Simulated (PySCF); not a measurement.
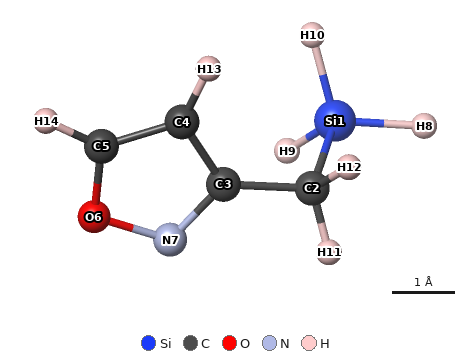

The structure as given in the input (ball-and-stick view, seen at a tilt; atoms are numbered from 1 in the order of the input).

## Spin–spin coupling calculation, with input and output: C₄H₇NOSi

C₄H₇NOSi, SMILES [SiH3]Cc1ccon1, computed with B97-D/pcSseg-1 indirect spin-spin coupling, non-relativistic, gas phase (PySCF 2.14.0).

The run did not end well. The geometry comes from this level: GFN2-xTB.

Input:
```
{"job": {"kind": "j", "xc": "B97-D", "basis": "pcSseg-1", "scf": {"diis": false, "max_cycle": 67}}, "charge": 0, "multiplicity": 1}
Si    -2.124394    -0.105202     0.807404
C     -0.866698     0.136213    -0.615562
C      0.500149    -0.152611    -0.146406
C      1.374028     0.716709     0.566603
C      2.473595    -0.049093     0.792060
O      2.293136    -1.266431     0.273402
N      1.066457    -1.320883    -0.305621
H     -3.450007     0.227197     0.284340
H     -2.068590    -1.487989     1.271554
H     -1.777469     0.808496     1.899221
H     -1.110603    -0.538302    -1.434651
H     -0.916271     1.160447    -0.984761
H      1.197852     1.733315     0.847685
H      3.408135     0.137661     1.282615
```

The first line tells a small driver script what to run in PySCF; the rest is the geometry in Å.

Hardware: 1 CPU thread, shared host.

Launched with:
```bash
OMP_NUM_THREADS=1 python <driver script> task.json out
```

Output:
```
final grid: 116568 points
cycle   1  E = -575.7249699480  dE =  9.056e-01  |g| = 5.425e-01  |ddm| = 3.585e+00
cycle   2  E = -575.6421654366  dE =  8.280e-02  |g| = 8.262e-01  |ddm| = 1.141e+00
cycle   3  E = -575.3121675952  dE =  3.300e-01  |g| = 1.560e+00  |ddm| = 1.621e+00
cycle   4  E = -573.4771628520  dE =  1.835e+00  |g| = 3.093e+00  |ddm| = 3.632e+00
cycle   5  E = -567.6132808135  dE =  5.864e+00  |g| = 5.912e+00  |ddm| = 5.939e+00
cycle   6  E = -537.3707257445  dE =  3.024e+01  |g| = 8.832e+00  |ddm| = 2.424e+01
cycle   7  E = -440.7795096317  dE =  9.659e+01  |g| = 2.143e+01  |ddm| = 3.427e+01
cycle   8  E = -490.7125866205  dE = -4.993e+01  |g| = 1.126e+01  |ddm| = 3.399e+01
cycle   9  E = -253.5202590538  dE =  2.372e+02  |g| = 2.707e+01  |ddm| = 3.297e+01
cycle  10  E = -206.3527942649  dE =  4.717e+01  |g| = 2.679e+01  |ddm| = 4.833e+01
[... 47 cycles left out ...]
cycle  58  E = -137.2162608402  dE =  1.901e+01  |g| = 2.864e+01  |ddm| = 3.605e+01
cycle  59  E = -156.2263520641  dE = -1.901e+01  |g| = 2.982e+01  |ddm| = 3.605e+01
cycle  60  E = -137.2162608402  dE =  1.901e+01  |g| = 2.864e+01  |ddm| = 3.605e+01
cycle  61  E = -156.2263520641  dE = -1.901e+01  |g| = 2.982e+01  |ddm| = 3.605e+01
cycle  62  E = -137.2162608402  dE =  1.901e+01  |g| = 2.864e+01  |ddm| = 3.605e+01
cycle  63  E = -156.2263520641  dE = -1.901e+01  |g| = 2.982e+01  |ddm| = 3.605e+01
cycle  64  E = -137.2162608402  dE =  1.901e+01  |g| = 2.864e+01  |ddm| = 3.605e+01
cycle  65  E = -156.2263520642  dE = -1.901e+01  |g| = 2.982e+01  |ddm| = 3.605e+01
cycle  66  E = -137.2162608402  dE =  1.901e+01  |g| = 2.864e+01  |ddm| = 3.605e+01
cycle  67  E = -156.2263520641  dE = -1.901e+01  |g| = 2.982e+01  |ddm| = 3.605e+01
SCF not converged, last energy = -156.2263520641
```

What the run reported:

| quantity | value |
| --- | --- |
| outcome | not converged |
| total energy | −156.226352 hartree |
| HOMO | −159.19 eV |
| LUMO | −158.62 eV |
| dipole moment | 482.41 D |
| wall time | 62 s |
| peak memory | 0.49 GiB |

Diagnosis:

Some settings of this run were drawn to be unusual or wrong. The run did not converge. At least one of its steps failed, so the values that rest on that step are not results.

Hardware: one thread of Intel Xeon 6975P-C. The machine was shared with other jobs.
